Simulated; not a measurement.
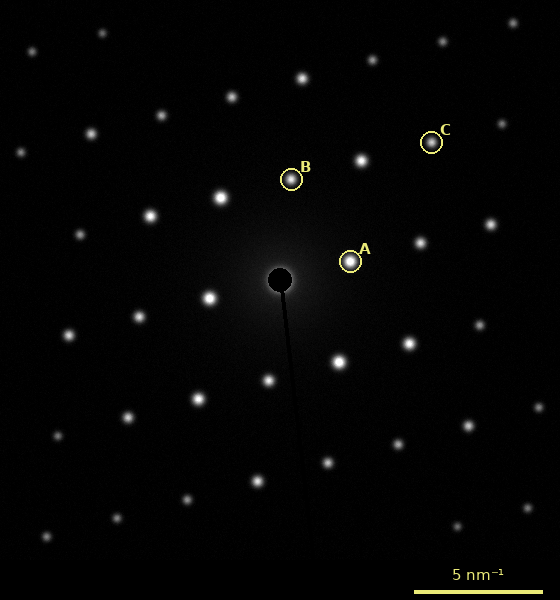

Kinematic zone-axis pattern, calculated for 120 keV electrons with B = 0.8 Å². The zone axis points towards the electron source and the pattern is seen from the source side.

Crystal: CmF₂, space group P-3m1 (No. 164), a = 4.06 Å, c = 3.62 Å (hexagonal axes). Structure: coordinates from a relaxation at fixed volume with DFT PBEsol, scalar-relativistic, plane waves, PAW; the starting structure was generated, so it need not be a known form of this composition.

Spot A is indexed 0 -1 0 and spot B 1 -1 -1.

> What are the indices of the remaining marked spot?

C = 2A + B = 1 -3 -1 (d = 1.247 Å).

> Find the zone axis.

The cross product of A and B is parallel to [101]; every spot obeys hu + kv + lw = 0.

Time and hardware: the PBEsol fixed-volume relaxation behind this (3 atoms in its input) took 15 s on 4 threads of Arm Neoverse V1, with a peak memory of 0.5 GiB. The host was shared, and the program was a development build.
